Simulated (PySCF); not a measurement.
**NMR shielding calculation of C$_{8}$H$_{10}$F$_{2}$O**

System: C$_{8}$H$_{10}$F$_{2}$O.
Method: GIAO mPW1PW91/def2-SVP NMR shielding, non-relativistic, gas phase (PySCF 2.14.0).

The geometry comes from this level: GFN2-xTB. Figures and captions count atoms from 1; the log counts them from 0 in places.

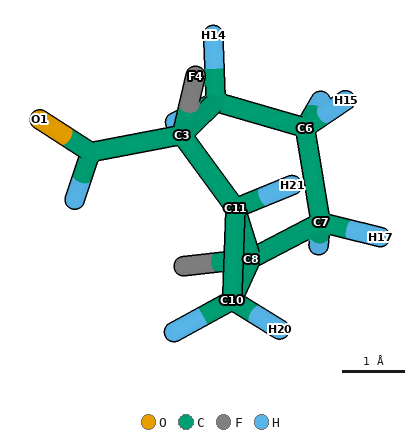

*The structure as given in the input (stick view, seen at a tilt; atoms are numbered from 1 in the order of the input).*

Input
```
{"job": {"xc": "mPW1PW91", "basis": "def2-SVP", "kind": "nmr", "pop": false}, "charge": 0, "multiplicity": 1}
O      3.076137     0.930430     1.463926
C      2.011168     0.423504     1.275211
C      1.077108     0.770052     0.132528
F      1.675694     1.749206    -0.645304
C     -0.298620     1.314682     0.643292
C     -1.516443     0.950339    -0.242153
C     -1.750232    -0.580538    -0.460687
C     -0.418821    -1.208842    -0.163701
F     -0.324861    -1.387471     1.214435
C      0.746011    -1.885552    -0.819781
C      0.699410    -0.385200    -0.768109
H      1.607257    -0.365130     1.934247
H     -0.464191     0.944739     1.655619
H     -0.219574     2.401325     0.689063
H     -1.388366     1.431914    -1.212632
H     -2.399200     1.386333     0.224955
H     -2.076812    -0.775305    -1.480342
H     -2.502379    -0.963631     0.229220
H      1.366003    -2.443377    -0.133327
H      0.661399    -2.323229    -1.801940
H      0.430393     0.032694    -1.734989
```

The first line tells a small driver script what to run in PySCF; the rest is the geometry in Å.

Machine: 1 CPU thread, shared host.

Command:
```bash
OMP_NUM_THREADS=1 python <driver script> task.json out
```

The program's output
```
coarse grid: 18152 points
cycle   1  E = -584.8272868753  dE =  1.788e+00  |g| = 1.023e+00  |ddm| = 5.264e+00
cycle   2  E = -584.2605587806  dE =  5.667e-01  |g| = 2.007e+00  |ddm| = 3.581e+00
cycle   3  E = -585.0211003843  dE = -7.605e-01  |g| = 2.284e-01  |ddm| = 2.734e+00
cycle   4  E = -585.0306386253  dE = -9.538e-03  |g| = 9.630e-02  |ddm| = 3.454e-01
cycle   5  E = -585.0322456886  dE = -1.607e-03  |g| = 2.182e-02  |ddm| = 1.048e-01
cycle   6  E = -585.0323437174  dE = -9.803e-05  |g| = 6.674e-03  |ddm| = 3.143e-02
cycle   7  E = -585.0323524812  dE = -8.764e-06  |g| = 1.653e-03  |ddm| = 8.368e-03
final grid: 177800 points
cycle   8  E = -585.1257771193  dE = -6.315e-05  |g| = 1.022e-02  |ddm| = 9.840e-02
cycle   9  E = -585.1257289434  dE =  4.818e-05  |g| = 1.874e-02  |ddm| = 3.218e-02
cycle  10  E = -585.1257992488  dE = -7.031e-05  |g| = 2.093e-03  |ddm| = 2.118e-02
cycle  11  E = -585.1258001946  dE = -9.458e-07  |g| = 3.856e-04  |ddm| = 2.354e-03
cycle  12  E = -585.1258002196  dE = -2.499e-08  |g| = 1.670e-04  |ddm| = 7.367e-04
cycle  13  E = -585.1258002244  dE = -4.829e-09  |g| = 4.032e-05  |ddm| = 1.806e-04
cycle  14  E = -585.1258002248  dE = -3.145e-10  |g| = 8.192e-06  |ddm| = 7.642e-05
```

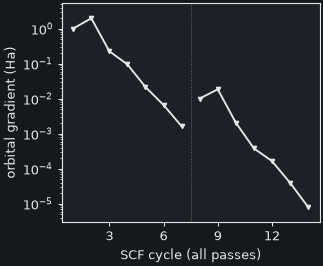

*Convergence of the self-consistent field: orbital gradient against the SCF cycle. The dotted line marks the change from a coarse to the final integration grid.*

The first 7 cycles use a coarse grid, the final grid takes over at cycle 8, and the field converges after 14 cycles in all.

```
converged SCF energy = -585.1258002248

GIAO shielding tensors (ppm)
atom      isotropic    diamagn.    paramagn.     s11        s22        s33       span
  0 O     -313.632     385.024    -698.656   -956.149   -393.558    408.812   1364.961
  1 C        0.962     255.181    -254.219    -83.211     -9.953     96.048    179.259
  2 C       97.838     254.168    -156.331     67.113     85.097    141.303     74.190
  3 F      370.221     465.739     -95.518    318.151    379.873    412.639     94.487
  4 C      162.676     252.209     -89.533    142.427    167.221    178.380     35.953
  5 C      172.364     249.597     -77.233    153.053    175.586    188.453     35.400
  6 C      167.130     248.310     -81.180    157.917    165.829    177.645     19.727
  7 C      120.341     257.806    -137.465     67.674     79.182    214.166    146.493
  8 F      365.899     477.443    -111.544    297.679    370.895    429.121    131.442
  9 C      169.350     257.903     -88.554    146.917    174.175    186.957     40.040
 10 C      169.480     260.943     -91.463    134.894    158.180    215.365     80.471
 11 H       22.612      32.077      -9.465     19.541     20.934     27.362      7.821
 12 H       29.497      33.419      -3.922     26.310     27.684     34.496      8.186
 13 H       30.132      30.525      -0.393     25.006     28.756     36.634     11.628
 14 H       29.961      32.436      -2.475     25.508     28.119     36.257     10.749
 15 H       30.055      29.280       0.775     24.574     27.862     37.728     13.154
 16 H       30.091      30.531      -0.440     25.350     27.997     36.926     11.576
 17 H       29.542      28.745       0.797     24.491     27.491     36.645     12.154
 18 H       29.857      32.164      -2.307     24.762     27.444     37.365     12.604
 19 H       30.027      31.145      -1.118     25.008     26.545     38.527     13.519
 20 H       31.399      37.290      -5.891     26.503     29.534     38.160     11.658
```

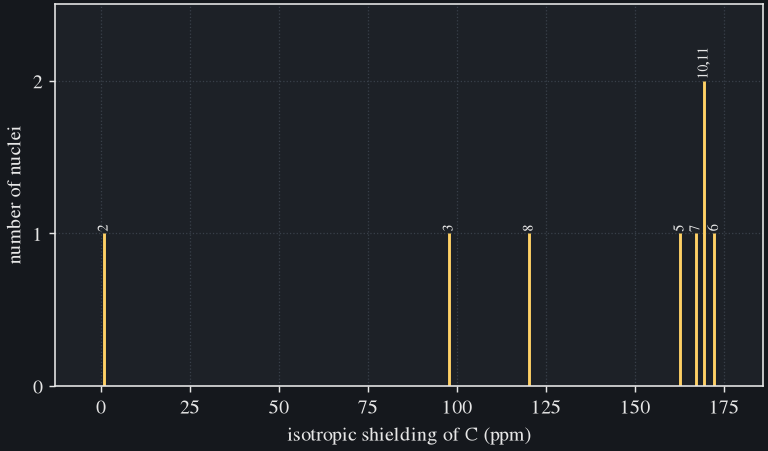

*Isotropic shieldings of the carbon nuclei in this fixed geometry, labelled by atom number; shielding grows to the right, so chemical shift grows to the left.*

The least shielded is C2 (1.0 ppm), the most shielded C6 (172.4 ppm).

Results in brief

| quantity | value |
| --- | --- |
| outcome | converged |
| total energy | −585.125800 hartree |
| HOMO | −7.23 eV |
| LUMO | −0.69 eV |
| dipole moment | 4.37 D |
| isotropic shielding, O | −313.6 ppm |
| isotropic shielding, C | 1.0 to 172.4 ppm |
| isotropic shielding, F | 365.9 to 370.2 ppm |
| isotropic shielding, H | 22.6 to 31.4 ppm |
| wall time | 39 s |
| peak memory | 1.1 GiB |

Hardware used: one thread of Arm Neoverse V2. The machine was shared with other jobs.
